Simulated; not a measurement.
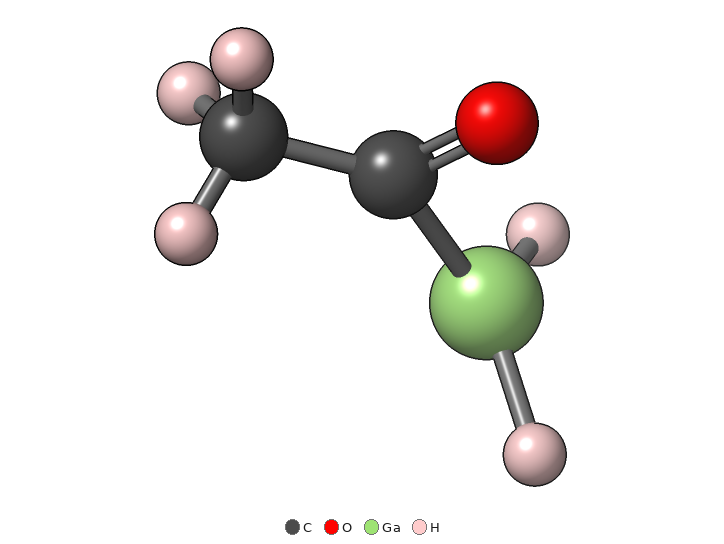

The structure as it stands in the input.

Input:

```yaml
crystal:
  periodic: [false, false, false]
  atoms:
    - {symbol: C, position_ang: [0.400029, 1.280671, -0.591849]}
    - {symbol: C, position_ang: [0.106172, -0.169356, -0.402958]}
    - {symbol: O, position_ang: [0.266752, -0.989713, -1.290417]}
    - {symbol: Ga, position_ang: [-0.567148, -1.318397, 1.082084]}
    - {symbol: H, position_ang: [1.139596, 1.597267, 0.150147]}
    - {symbol: H, position_ang: [0.765949, 1.481593, -1.601005]}
    - {symbol: H, position_ang: [-0.507805, 1.859490, -0.395326]}
    - {symbol: H, position_ang: [0.490255, -2.079956, 1.948439]}
    - {symbol: H, position_ang: [-2.093790, -1.661609, 1.100895]}
basis:
  gaussian: {orbitals: def2-SVP}
hamiltonian: {xc: {name: BLYP}}
md: {timestep: 1 fs, n_steps: 50, ensemble: nvt_langevin, temperature: 1000, initial_velocities: maxwell_boltzmann, friction: 0.01, seed: 435}
```

Command:

```sh
dft run in.yaml --threads 2 --pin off --events-out ev --progress --plain --max-ram 4352MiB
```

What the program printed (its end):

```
mean field -56569.21508407 eV, -2078.8803103485 hartree, gradient 2.2e-5 eV, S^2 0.000000; 1 other end points of the search recorded, 0 dependent functions left out
the calculation of the forces begins
reference -56569.21541449 eV, -2078.8803224911 hartree; 28, 28 occupied and 71, 71 virtual orbitals, 1104 factors
md step    50: t =    50.00 fs  T =   694.3 K  F+E_penalty+E_count = -56569.21508407 eV  E_kin = 0.807738 eV  (31 SCF iters)
Total energy: -56569.21541449 eV, -2078.8803224911 hartree
Atom 0 at     0.577520     1.116870    -0.501451 Å, force     1.677042     1.843943     1.126721 eV/Å
Atom 1 at     0.246685    -0.337223    -0.377326 Å, force     0.795237    -0.462247    -1.512496 eV/Å
Atom 2 at     0.223504    -1.012671    -1.424340 Å, force    -0.102364     0.205160     0.927839 eV/Å
Atom 3 at    -0.638571    -1.205438     1.141330 Å, force     1.140594    -3.567633    -0.284430 eV/Å
Atom 4 at     1.628982     1.264713    -0.988121 Å, force    -1.662400    -0.136084     0.124885 eV/Å
Atom 5 at    -0.280221     1.536273    -1.054637 Å, force     0.247995     0.365836    -0.624679 eV/Å
Atom 6 at     0.623456     1.763982     0.465988 Å, force    -0.120222    -1.211990    -0.861261 eV/Å
Atom 7 at    -0.575579    -2.981436     1.262660 Å, force     0.095653     1.773871     0.107653 eV/Å
Atom 8 at    -1.812392    -0.436404     1.501786 Å, force    -2.071534     1.189143     0.995768 eV/Å
Dipole moment:     0.130424     0.488876     0.316413 e Å
```

The calculation finished and met its thresholds.

Timing: the run behind this (9 atoms in its input) took 73 s of wall time on 2 threads of Arm Neoverse V2. The host was shared, so the time is rough. The program was a development build.
